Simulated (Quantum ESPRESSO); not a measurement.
# Electron bands of PtTe₂

A single layer of PtTe₂ with a hexagonal cell, 2.8 Å from its lowest to its highest nuclei; a = 4.026 Å in the plane. These bands were calculated in Quantum ESPRESSO with the PBE functional (a plane-wave cutoff of 1197 eV). Dots are the computed points. Zero is the top of the valence band.

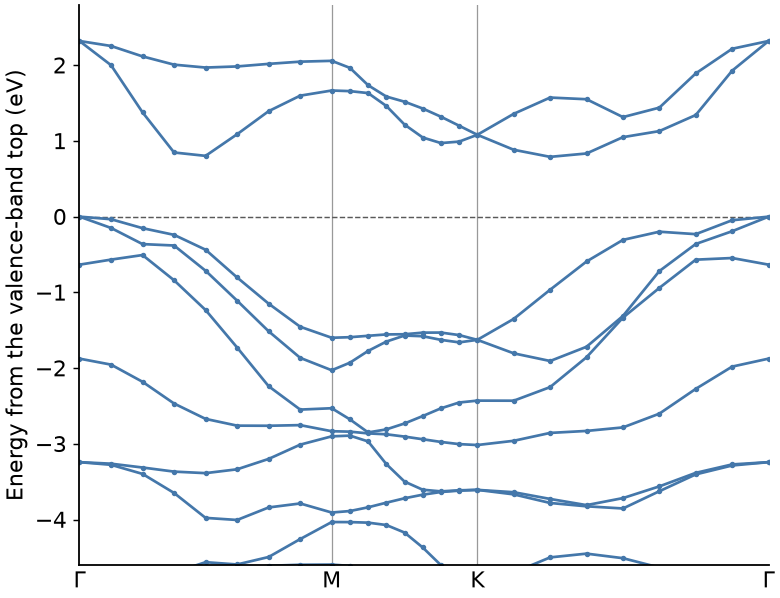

On the lines shown, the highest filled state is at Γ, the lowest empty one between K and Γ (about 25 % of the way from K). The gap between them is 0.79 eV and indirect; the smallest vertical gap is 1.09 eV, between Γ and M (about 37 % of the way from Γ). Another minimum, between Γ and M (about 50 % of the way from Γ), lies only 13 meV higher. Spin–orbit coupling is left out.

| point | highest filled (eV) | lowest empty (eV) | difference (eV) |
| --- | --- | --- | --- |
| Γ | 0.00 | 2.32 | 2.32 |
| M | −1.60 | 1.67 | 3.27 |
| K | −1.63 | 1.08 | 2.71 |

Wall times in the study that this comes from, which may hold more runs than are used here (Quantum ESPRESSO's pw.x, PBE, Te2Pt, 3 atoms, cutoff 88 Ry), all on 16 MPI ranks of Arm Neoverse V2, shared host:

| run | k-mesh | wall time |
| --- | --- | --- |
| SCF | 9×9×1 | 30 s |
| bands at fixed density | – | 15 s |

Each time is that of one step. Some steps read the files of earlier runs, which need not all be listed here.

[This study's Quantum ESPRESSO runs used version 7.5.]
